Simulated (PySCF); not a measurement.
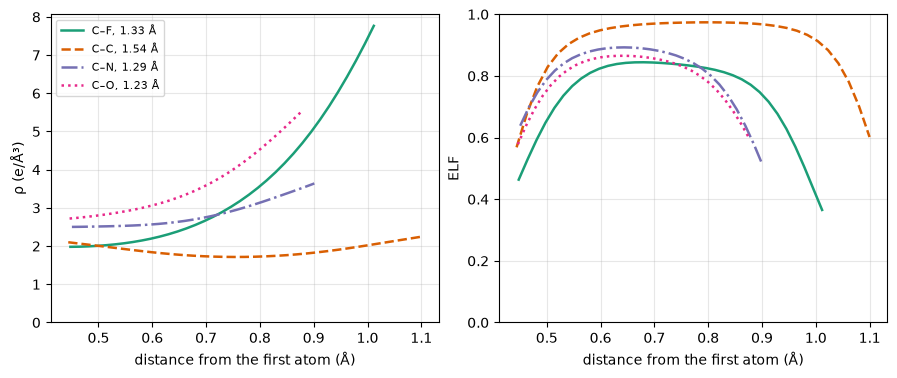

Figure. C$_{3}$HF$_{5}$NO (doublet). Total electron density and ELF along straight lines between neighbouring atoms. The curves leave out the atomic cores.

Geometry: GFN2-xTB.

Theory: PySCF 2.14.0, density-fitted response routines, UKS B3LYP, pcH-1 on C F H N O, non-relativistic, mean-field spin-orbit, GIAO.

```
atom    x (Å)    y (Å)    z (Å)
   N   1.9907  -0.5247  -0.4110
   C   1.1273   0.2635   0.1281
   O   1.4151   0.8769   1.1559
   C  -0.2513   0.3632  -0.5593
   F  -0.5794   1.6476  -0.7942
   F  -0.2281  -0.2676  -1.7457
   C  -1.3479  -0.2819   0.3379
   F  -1.4924   0.3965   1.4703
   F  -1.0082  -1.5333   0.6501
   F  -2.5236  -0.3181  -0.2759
   H   2.9032  -0.6193   0.0178
```

Question: What kind of bonding do the profiles show?

Answer: C–F (1.33 Å): ρ at the midpoint is about 2.5 e/Å³; the ELF peaks at about 0.85 between the atoms; a shared but strongly polarised pair.
C–C (1.54 Å): ρ at the midpoint is about 1.7 e/Å³; the ELF peaks at about 1 between the atoms (localised, covalent bonding).
C–N (1.29 Å): the density is about 2.6 e/Å³ at the midpoint; the ELF peaks at about 0.90 between the atoms: localised, covalent bonding.
C–O (1.23 Å): ρ at the midpoint is about 3.1 e/Å³; the ELF peaks at about 0.85 between the atoms, as expected for a short, strongly polar bond.

Run time: the PySCF run behind this (11 atoms in its input) took 2 min (wall time) on one thread of Arm Neoverse V2, with a peak memory of 0.96 GiB. The host was shared, so the time is rough.
